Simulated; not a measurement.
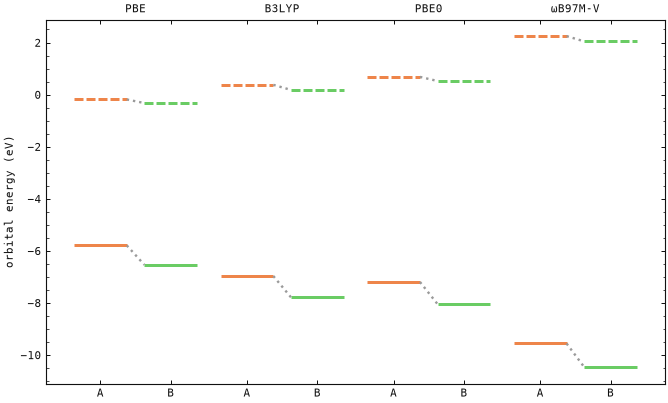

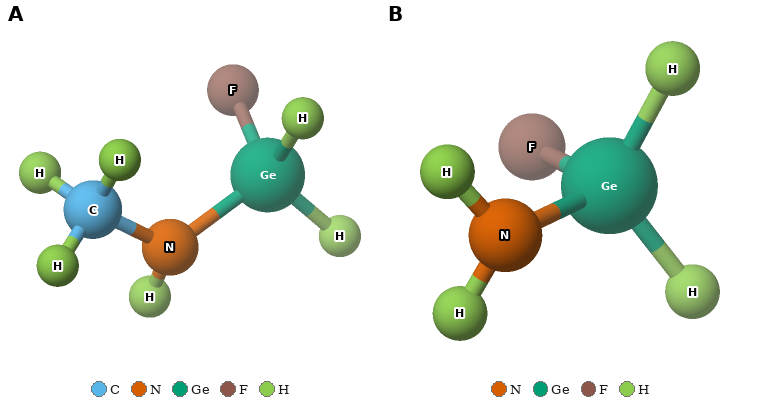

One change: A, CH₆FGeN (SMILES C[NH][GeH2][F]), becomes B, GeNH₄F (SMILES [NH2][GeH2][F]). CH₃ on N is replaced by H. HOMO (solid) and LUMO (dashed) computed in def2-TZVPP at PBE0-D4/def2-TZVP geometries, both minima by their frequencies, gas phase. Empty levels above zero depend strongly on the basis.

> What does the change do to HOMO and LUMO?

PBE: the HOMO falls by 0.75 eV, the LUMO falls by 0.14 eV, and the separation goes from 5.61 to 6.21 eV. B3LYP: the HOMO falls by 0.82 eV, the LUMO falls by 0.20 eV, and the separation goes from 7.35 to 7.97 eV. PBE0: the HOMO falls by 0.85 eV, the LUMO falls by 0.16 eV, and the separation goes from 7.88 to 8.57 eV. ωB97M-V: the HOMO falls by 0.91 eV, the LUMO falls by 0.20 eV, and the separation goes from 11.81 to 12.51 eV.

> Do the functionals agree on the effect?

They agree on the direction for both levels; the HOMO shift lies between −0.91 and −0.75 eV and the LUMO shift between −0.20 and −0.14 eV, while the separations themselves differ by up to 6.3 eV between functionals.

Caveats: one conformer of each flexible molecule.
